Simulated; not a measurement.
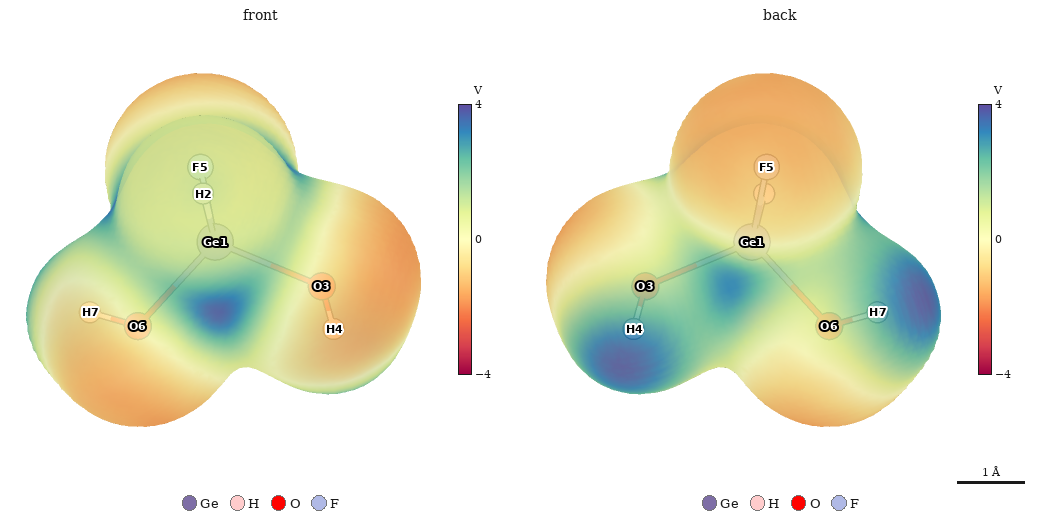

The picture shows: FGeH3O2. The electrostatic potential painted on the density surface at 0.004 e/bohr³, seen from the front and from behind; red is negative and blue positive.

These are results of an electronic-structure code, RHF/def2-SVP, not measurements.

Input

```
crystal:
  periodic: [false, false, false]
  atoms:
    - { symbol: Ge, position_ang: [0.156565, -0.161021, 0.481141] }
    - { symbol: H, position_ang: [0.30386, 0.314409, 1.911065] }
    - { symbol: O, position_ang: [1.889836, -0.255549, 0.394127] }
    - { symbol: H, position_ang: [2.340519, -0.578387, -0.371981] }
    - { symbol: F, position_ang: [-0.488828, 0.988685, -0.616292] }
    - { symbol: O, position_ang: [-0.643276, -1.643173, 0.077585] }
    - { symbol: H, position_ang: [-1.427476, -1.600464, -0.446644] }
basis:
  gaussian: { orbitals: def2-SVP }
hamiltonian:
  xc: hf
relax:
  f_tol: 0.03
  max_steps: 50
output:
  orbitals: {}
```

Launched as:

```sh
dft run input.yaml --threads 1 --pin off --max-ram 2048MiB --backend cpu --events-out ev --progress --plain --runs-dir out
```

The fields are those of the relaxed geometry.

Q: Describe the electrostatic potential map.

A: The most negative region (about −1.8 V, or −42 kcal/mol for a unit charge) lies over O3, the most positive (about +3.8 V, or +88 kcal/mol for a unit charge) over Ge1, H4 and H7. O3 is a likely acceptor of a hydrogen bond.

The run behind this (7 atoms in its input) took 25 s (wall time) on one thread of AMD EPYC 7R43 (Zen 3), with a peak memory of 0.19 GiB. The host was shared, so the time is rough. The program was a development build.
